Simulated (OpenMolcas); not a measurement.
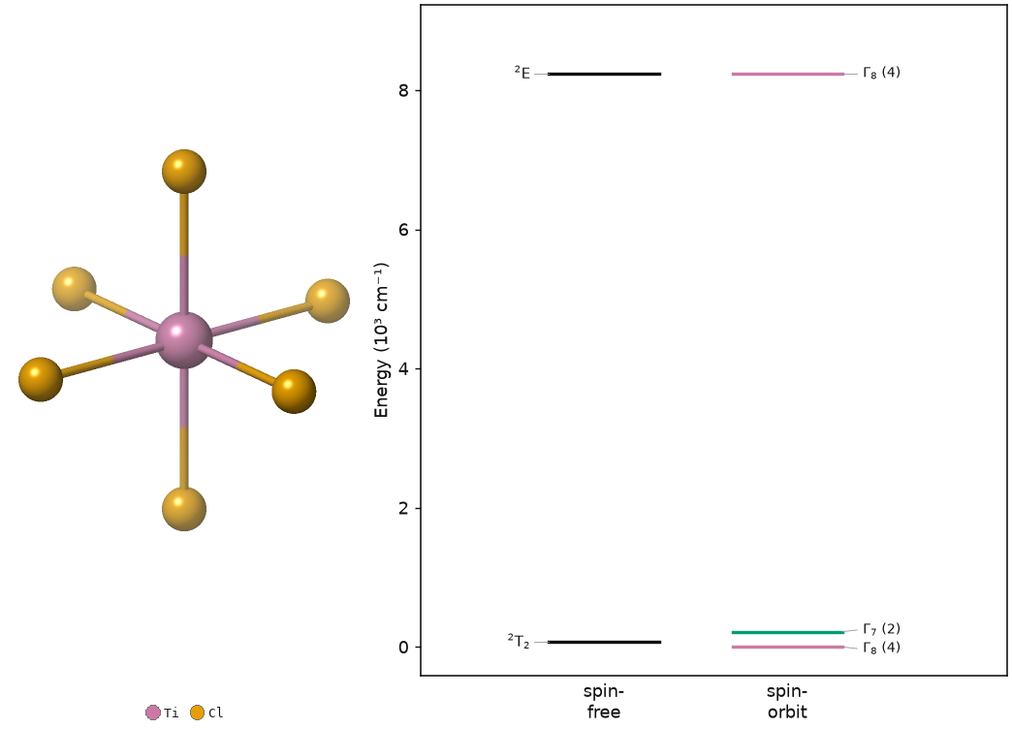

Ti³⁺ (3d) as a dopant in Cs₂NaYCl₆, a cluster with its 6 nearest Cl⁻ at 2.619 Å (octahedron) embedded in model potentials and point charges; the geometry was set, not optimised, and its levels. Labels give the representation in O, Td, D4 or D3 as the site allows (double group for half-integer spin) where it could be assigned and, in brackets, the degeneracy; spin-free states, where drawn, share the zero of the spin-orbit levels. The calculation used state-averaged CASSCF, active space 1 electron in the shell 3d, basis ANO-RCC-VTZP on the metal and ANO-RCC-VDZP on the ligands, DKH2 scalar Hamiltonian, spin-orbit coupling by RASSI with atomic mean-field integrals (OpenMolcas).

### Describe the ground state and the low levels.

The ground level is Γ₈, 4-fold degenerate, 100 % from states of spin multiplicity 2. The next level lies at 218 cm⁻¹ (Γ₇). The lowest spin-free state is ²T₂, from the free-ion D term; of the same spin there follows at 8,160 cm⁻¹ (²E) above it. A ligand-field fit to the spin-free states gives |10Dq| = 8,160 cm⁻¹. The active orbitals hold 90 to 97 % metal character (Löwdin), and the Mulliken charge of the metal is +1.03.

Caveat: the geometry is set by hand, with no relaxation and no charge compensation.

Timing: the OpenMolcas run behind this (15 atoms in its input) needed 21 s of wall time on one thread of Arm Neoverse V1. Command: `OMP_NUM_THREADS=1 MOLCAS_MEM=2457 MOLCAS_PROJECT=a pymolcas a.inp > a.log`. The host was shared with other jobs, which can slow a run.
